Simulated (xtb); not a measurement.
**Run report: C3H3F3, frequency calculation**

The run: frequency calculation of C3H3F3, SMILES FC1C(F)C1F. Method and program: GFN2-xTB (xtb 6.7.1).

The geometry was optimised with GFN2-xTB.

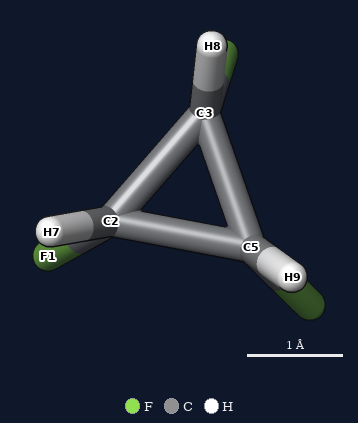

*The structure as given in the input (stick view, seen on its broad side; atoms are numbered from 1 in the order of the input).*

Bond lengths as drawn: C–C 1.51 Å, C–F 1.35 Å and C–H 1.08 Å.

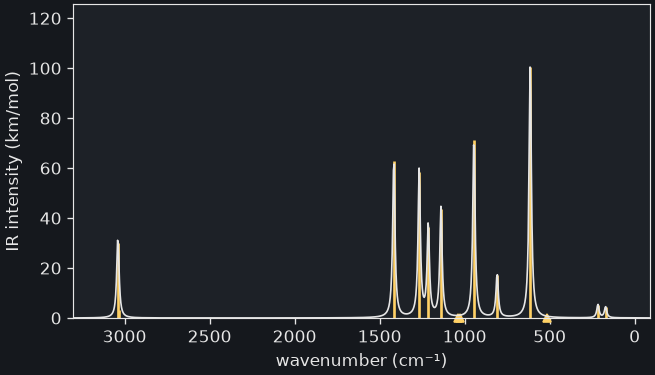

*Harmonic infrared spectrum, unscaled: sticks (degenerate modes added up, dark ones marked on the axis) with a Lorentzian envelope of 16 cm⁻¹ full width, scaled to the tallest stick.*

21 modes from 171 to 3040 cm⁻¹, none imaginary. The strongest line is at 614 cm⁻¹ (100 km/mol).

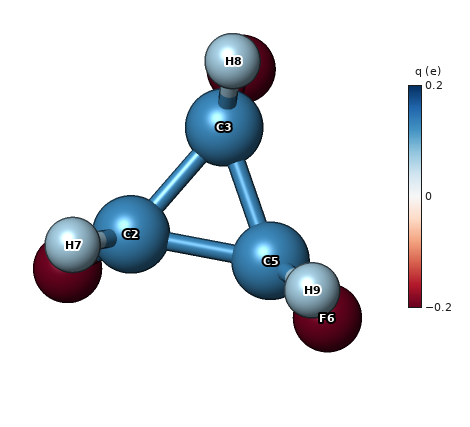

*Mulliken charges, as the colour of each atom (ball-and-stick view, seen on its broad side; atoms are numbered from 1 in the order of the input).*

By element: F −0.19, C +0.13 and H +0.07 e.

The input and output of the run follow.

Input file (mol.xyz):
```
9
C3H3F3
F     -1.317332    -1.390347    -0.228767
C     -0.538569    -0.350990    -0.593305
C      0.843408    -0.232246     0.001337
F      1.257201    -1.169065     0.879278
C     -0.242966     0.728360     0.419200
F     -0.766509     0.620460     1.657714
H     -0.705419    -0.087880    -1.631893
H      1.668040     0.115909    -0.610616
H     -0.197864     1.765788     0.107061
```

File input.inp:
```
$symmetry
   desy=0.0001
$end
```

Run as:
```bash
xtb mol.xyz --hess --input input.inp > xtb.out 2> xtb.err
```

Log:
```
* xtb version 6.7.1
   ID    Z sym.   atoms
    1    9 F      1, 4, 6
    2    6 C      2, 3, 5
    3    1 H      7-9

           -------------------------------------------------
          |                Calculation Setup                |
           -------------------------------------------------

          program call               : xtb mol.xyz --hess --input input.inp
          coordinate file            : mol.xyz
          omp threads                :                     1

           -------------------------------------------------
          |                 G F N 2 - x T B                 |
           -------------------------------------------------

      * Hamiltonian:
        H0-scaling (s, p, d)           1.850000    2.230000    2.230000
        zeta-weighting                 0.500000
      * Dispersion:
        s8                             2.700000
        a1                             0.520000
        a2                             5.000000
        s9                             5.000000
      * Repulsion:
        kExp                           1.500000    1.000000
        rExp                           1.000000
      * Coulomb:
        alpha                          2.000000
        third order                    shell-resolved
        anisotropic                    true
        a3                             3.000000
        a5                             4.000000
        cn-shift                       1.200000
        cn-exp                         4.000000
        max-rad                        5.000000

          ...................................................
          :                      SETUP                      :
          :.................................................:
          :  # basis functions                  27          :
          :  # atomic orbitals                  27          :
          :  # shells                           15          :
          :  # electrons                        36          :
          :  max. iterations                   250          :
          :  Hamiltonian                  GFN2-xTB          :
          :  restarted?                      false          :
          :  GBSA solvation                  false          :
          :  PC potential                    false          :
          :  electronic temp.          300.0000000     K    :
          :  accuracy                    1.0000000          :
          :  -> integral cutoff          0.2500000E+02      :
          :  -> integral neglect         0.1000000E-07      :
          :  -> SCF convergence          0.1000000E-05 Eh   :
          :  -> wf. convergence          0.1000000E-03 e    :
          :  Broyden damping             0.4000000          :
          :  net charge                          0          :
          :  unpaired electrons                  0          :
          ...................................................

 iter      E             dE          RMSdq      gap      omega  full diag
   1    -22.2032147 -0.222032E+02  0.429E+00    9.42       0.0  T
   2    -22.2215575 -0.183428E-01  0.225E+00    8.94       1.0  T
   3    -22.2221853 -0.627805E-03  0.766E-01    9.11       1.0  T
   4    -22.2223008 -0.115538E-03  0.103E-01    9.15       1.0  T
   5    -22.2223022 -0.138283E-05  0.223E-02    9.15       1.5  T
   6    -22.2223033 -0.104899E-05  0.328E-03    9.15      10.2  T
   7    -22.2223033 -0.295263E-08  0.660E-04    9.15      50.5  T
   8    -22.2223033 -0.117075E-08  0.167E-04    9.15     199.2  T

   *** convergence criteria satisfied after 8 iterations ***

         #    Occupation            Energy/Eh            Energy/eV
      -------------------------------------------------------------
         1        2.0000           -0.8455420             -23.0084
       ...           ...                  ...                  ...
        12        2.0000           -0.5632718             -15.3274
        13        2.0000           -0.5288957             -14.3920
        14        2.0000           -0.5123737             -13.9424
        15        2.0000           -0.5123725             -13.9424
        16        2.0000           -0.4954123             -13.4809
        17        2.0000           -0.4531371             -12.3305
        18        2.0000           -0.4531341             -12.3304 (HOMO)
        19                         -0.1167932              -3.1781 (LUMO)
        20                         -0.0535850              -1.4581
        21                          0.0151401               0.4120
        22                          0.0151485               0.4122
        23                          0.1161523               3.1607
       ...                                ...                  ...
        27                          0.2527627               6.8780
      -------------------------------------------------------------
                  HL-Gap            0.3363410 Eh            9.1523 eV
             Fermi-level           -0.2849637 Eh           -7.7543 eV

 SCC (total)                   0 d,  0 h,  0 min,  0.011 sec
 SCC setup                      ...        0 min,  0.000 sec (  1.791%)
 Dispersion                     ...        0 min,  0.000 sec (  0.702%)
 classical contributions        ...        0 min,  0.000 sec (  0.310%)
 integral evaluation            ...        0 min,  0.002 sec ( 16.396%)
 iterations                     ...        0 min,  0.005 sec ( 42.321%)
 molecular gradient             ...        0 min,  0.004 sec ( 35.946%)
 printout                       ...        0 min,  0.000 sec (  2.251%)

         :::::::::::::::::::::::::::::::::::::::::::::::::::::
         ::                     SUMMARY                     ::
         :::::::::::::::::::::::::::::::::::::::::::::::::::::
         :: total energy             -22.094105858044 Eh    ::
         :: gradient norm              0.000031860473 Eh/a0 ::
         :: HOMO-LUMO gap              9.152303277170 eV    ::
         ::.................................................::
         :: SCC energy               -22.222301797217 Eh    ::
         :: -> isotropic ES            0.035653197084 Eh    ::
         :: -> anisotropic ES          0.003642933288 Eh    ::
         :: -> anisotropic XC         -0.012857578714 Eh    ::
         :: -> dispersion             -0.003854128648 Eh    ::
         :: repulsion energy           0.128195939173 Eh    ::
         :: add. restraining           0.000000000000 Eh    ::
         :: total charge               0.000000000000 e     ::
         :::::::::::::::::::::::::::::::::::::::::::::::::::::

           -------------------------------------------------
          |                Numerical Hessian                |
           -------------------------------------------------
step length          :   0.00500
SCC accuracy         :   0.30000
Hessian scale factor :   1.00000
frozen atoms in %    :   0.00000    0
RMS gradient         :   0.00003
estimated CPU  time      0.01 min

writing file <hessian>.

 projected vibrational frequencies (cm⁻¹)
eigval :       -0.00    -0.00     0.00     0.00     0.00     0.00
eigval :      171.28   171.28   216.21   512.91   614.40   614.45
eigval :      809.00   809.05   945.55  1027.98  1038.31  1038.35
eigval :     1139.28  1139.30  1213.91  1267.29  1267.36  1416.59
eigval :     3033.15  3033.15  3039.93
           -------------------------------------------------
          |                Property Printout                |
           -------------------------------------------------

    * Orbital Energies and Occupations

         #    Occupation            Energy/Eh            Energy/eV
      -------------------------------------------------------------
         1        2.0000           -0.8455441             -23.0084
       ...           ...                  ...                  ...
         6        2.0000           -0.6384847             -17.3741
         7        2.0000           -0.6166497             -16.7799
         8        2.0000           -0.5922249             -16.1153
         9        2.0000           -0.5712120             -15.5435
        10        2.0000           -0.5712112             -15.5434
        11        2.0000           -0.5632742             -15.3275
        12        2.0000           -0.5632727             -15.3274
        13        2.0000           -0.5288982             -14.3921
        14        2.0000           -0.5123758             -13.9425
        15        2.0000           -0.5123746             -13.9424
        16        2.0000           -0.4954143             -13.4809
        17        2.0000           -0.4531377             -12.3305
        18        2.0000           -0.4531349             -12.3304 (HOMO)
        19                         -0.1167921              -3.1781 (LUMO)
        20                         -0.0535850              -1.4581
        21                          0.0151408               0.4120
        22                          0.0151491               0.4122
        23                          0.1161536               3.1607
        24                          0.1967580               5.3541
        25                          0.1968246               5.3559
        26                          0.2527274               6.8771
        27                          0.2527641               6.8781
      -------------------------------------------------------------
                  HL-Gap            0.3363428 Eh            9.1524 eV
             Fermi-level           -0.2849635 Eh           -7.7543 eV

     #   Z          covCN         q      C6AA      α(0)
     1   9 F        0.784    -0.194    11.175     3.949
     2   6 C        3.662     0.127    18.764     6.214
     3   6 C        3.662     0.127    18.764     6.215
     4   9 F        0.784    -0.194    11.175     3.949
     5   6 C        3.662     0.127    18.764     6.215
     6   9 F        0.784    -0.194    11.175     3.949
     7   1 H        0.925     0.067     2.119     2.277
     8   1 H        0.925     0.067     2.119     2.276
     9   1 H        0.925     0.067     2.119     2.276

 Mol. C6AA /au·bohr⁶  :        741.149011
 Mol. C8AA /au·bohr⁸  :      15845.658113
 Mol. α(0) /au        :         37.319191

Wiberg/Mayer (AO) data.
largest (>0.10) Wiberg bond orders for each atom

 ---------------------------------------------------------------------------
     #   Z sym  total        # sym  WBO       # sym  WBO       # sym  WBO
 ---------------------------------------------------------------------------
     1   9 F    1.070 --     2 C    0.974
     2   6 C    3.869 --     1 F    0.974     7 H    0.960     5 C    0.933
                             3 C    0.933
     3   6 C    3.869 --     4 F    0.974     8 H    0.960     2 C    0.933
                             5 C    0.933
     4   9 F    1.070 --     3 C    0.974
     5   6 C    3.869 --     6 F    0.974     9 H    0.960     2 C    0.933
                             3 C    0.933
     6   9 F    1.070 --     5 C    0.974
     7   1 H    0.996 --     2 C    0.960
     8   1 H    0.996 --     3 C    0.960
     9   1 H    0.996 --     5 C    0.960
 ---------------------------------------------------------------------------

Topologies differ in total number of bonds
Writing topology from bond orders to xtbtopo.mol

molecular dipole:
                 x           y           z       tot (Debye)
 q only:        0.415       0.973      -1.158
   full:        0.505       1.183      -1.409       4.849
molecular quadrupole (traceless):
                xx          xy          yy          xz          yz          zz
 q only:        0.065      -0.041      -0.012       0.047       0.112      -0.052
  q+dip:        0.414      -0.258      -0.080       0.306       0.718      -0.333
   full:        0.261      -0.163      -0.051       0.192       0.452      -0.210

           -------------------------------------------------
          |               Frequency Printout                |
           -------------------------------------------------
 projected vibrational frequencies (cm⁻¹)
eigval :       -0.00    -0.00     0.00     0.00     0.00     0.00
eigval :      171.28   171.28   216.21   512.91   614.40   614.45
Refinement of some symmetry elements was terminated before convergence was reached.
Some symmetry elements may remain unidentified.
Molecule has no symmetry elements
It seems to be the C1 point group
eigval :      809.00   809.05   945.55  1027.98  1038.31  1038.35
eigval :     1139.28  1139.30  1213.91  1267.29  1267.36  1416.59
eigval :     3033.15  3033.15  3039.93
 reduced masses (amu)
   1: 16.78   2: 17.26   3: 16.01   4: 14.64   5: 17.07   6: 14.91   7: 18.48   8: 18.48
   9: 18.18  10: 11.45  11: 14.33  12: 14.33  13:  7.67  14:  7.67  15: 12.86  16:  3.27
  17:  6.24  18:  6.24  19:  9.03  20:  9.04  21:  3.63  22:  6.75  23:  6.75  24: 11.72
  25:  1.77  26:  1.77  27:  1.84
 IR intensities (km·mol⁻¹)
   1:  1.85   2:  3.99   3:  0.96   4:  2.48   5:  0.43   6:  5.90   7:  2.18   8:  2.18
   9:  5.24  10:  0.00  11: 50.28  12: 50.17  13:  8.58  14:  8.56  15: 71.44  16:  0.00
  17:  0.00  18:  0.00  19: 21.74  20: 21.77  21: 36.49  22: 29.25  23: 29.32  24: 62.83
  25:  1.50  26:  1.57  27: 29.87
 Raman intensities (Ä⁴*amu⁻¹)
   1:  0.00   2:  0.00   3:  0.00   4:  0.00   5:  0.00   6:  0.00   7:  0.00   8:  0.00
   9:  0.00  10:  0.00  11:  0.00  12:  0.00  13:  0.00  14:  0.00  15:  0.00  16:  0.00
  17:  0.00  18:  0.00  19:  0.00  20:  0.00  21:  0.00  22:  0.00  23:  0.00  24:  0.00
  25:  0.00  26:  0.00  27:  0.00
 output can be read by thermo (or use thermo option).
 writing <g98.out> molden fake output.
 recommended (thermochemical) frequency scaling factor: 1.0
           -------------------------------------------------
          |             Thermodynamic Functions             |
           -------------------------------------------------

c1  symmetry found (for desy threshold:  0.10E-03) used in thermo

          ...................................................
          :                      SETUP                      :
          :.................................................:
          :  # frequencies                          21      :
          :  # imaginary freq.                       0      :
          :  linear?                             false      :
          :  only rotor calc.                    false      :
          :  symmetry                               c1      :
          :  rotational number                       1      :
          :  scaling factor                  1.0000000      :
          :  rotor cutoff                   50.0000000 cm⁻¹ :
          :  imag. cutoff                  -20.0000000 cm⁻¹ :
          :.................................................:

    mode    ω/cm⁻¹     T·S(HO)/kcal·mol⁻¹    T·S(FR)/kcal·mol⁻¹   T·S(vib)
   ------------------------------------------------------------------------
       1    171.28    -0.72194 ( 99.28%)    -0.69160 (  0.72%)    -0.72172
       2    171.28    -0.72193 ( 99.28%)    -0.69159 (  0.72%)    -0.72171
       3    216.21    -0.59351 ( 99.71%)    -0.62263 (  0.29%)    -0.59359
   ------------------------------------------------------------------------

   temp. (K)  partition function   enthalpy   heat capacity  entropy
                                   cal/mol     cal/K/mol   cal/K/mol   J/K/mol
 298.15  VIB   6.47                 1665.358     12.638      9.295
         ROT  0.132E+06              888.752      2.981     26.409
         INT  0.853E+06             2554.111     15.619     35.704
         TR   0.911E+27             1481.254      4.968     39.580
         TOT                        4035.3645    20.5871    75.2838   314.9873

       T/K    H(0)-H(T)+PV         H(T)/Eh          T*S/Eh         G(T)/Eh
   ------------------------------------------------------------------------
    298.15    0.643076E-02    0.622885E-01    0.357697E-01    0.265188E-01
   ------------------------------------------------------------------------

         :::::::::::::::::::::::::::::::::::::::::::::::::::::
         ::                  THERMODYNAMIC                  ::
         :::::::::::::::::::::::::::::::::::::::::::::::::::::
         :: total free energy         -22.067587101900 Eh   ::
         ::.................................................::
         :: total energy              -22.094105858144 Eh   ::
         :: zero point energy           0.055857738884 Eh   ::
         :: G(RRHO) w/o ZPVE           -0.029338982641 Eh   ::
         :: G(RRHO) contrib.            0.026518756244 Eh   ::
         :::::::::::::::::::::::::::::::::::::::::::::::::::::

           -------------------------------------------------
          | TOTAL ENERGY              -22.094105858144 Eh   |
          | TOTAL ENTHALPY            -22.031817356590 Eh   |
          | TOTAL FREE ENERGY         -22.067587101900 Eh   |
          | GRADIENT NORM               0.000034845668 Eh/α |
          | HOMO-LUMO GAP               9.152352214682 eV   |
           -------------------------------------------------

------------------------------------------------------------------------
------------------------------------------------------------------------
 total:
 *  cpu-time:     0 d,  0 h,  0 min,  0.503 sec
 * ratio c/w:     0.981 speedup
 SCF:
 *  cpu-time:     0 d,  0 h,  0 min,  0.011 sec
 * ratio c/w:     0.991 speedup
 analytical hessian:
 *  cpu-time:     0 d,  0 h,  0 min,  0.467 sec
 * ratio c/w:     0.993 speedup
```

File vibspectrum:
```
$vibrational spectrum
#  mode     symmetry     wave number   IR intensity    selection rules
#                         cm**(-1)      (km*mol⁻¹)        IR
     1                      -0.00         0.00000          -
     2                      -0.00         0.00000          -
     3                       0.00         0.00000          -
     4                       0.00         0.00000          -
     5                       0.00         0.00000          -
     6                       0.00         0.00000          -
     7        a            171.28         2.18357         YES
     8        a            171.28         2.18393         YES
     9        a            216.21         5.23689         YES
    10        a            512.91         0.00001         NO
    11        a            614.40        50.28296         YES
    12        a            614.45        50.16545         YES
    13        a            809.00         8.57631         YES
    14        a            809.05         8.55552         YES
    15        a            945.55        71.44379         YES
    16        a           1027.98         0.00002         NO
    17        a           1038.31         0.00207         NO
    18        a           1038.35         0.00138         NO
    19        a           1139.28        21.74347         YES
    20        a           1139.30        21.77421         YES
    21        a           1213.91        36.49451         YES
    22        a           1267.29        29.24863         YES
    23        a           1267.36        29.32054         YES
    24        a           1416.59        62.83269         YES
    25        a           3033.15         1.50453         YES
    26        a           3033.15         1.56632         YES
    27        a           3039.93        29.87169         YES
$end
```

Standard error:
```
normal termination of xtb
```

Results in brief:

```csv
quantity,value
outcome,converged
electrons treated,36
total energy,−22.094106 hartree
dispersion energy,−0.003854 hartree
basis functions,27
HOMO,−12.33 eV
LUMO,−3.18 eV
zero-point energy,0.055858 hartree
dipole moment,4.85 D
"wavenumbers, lowest and highest",171 and 3040 cm⁻¹
hardware,"1 thread of Intel Xeon @ 2.50GHz (Skylake/Cascade Lake), 189 GiB of memory available, shared host"
wall time,0.56 s
peak memory,0.072 GiB
```

Remarks:

Settings chosen away from the usual ones: method = gfn2-xtb; task = frequencies; x = {"symmetry_threshold": 0.0001}; geo = {"prev": "A"}.
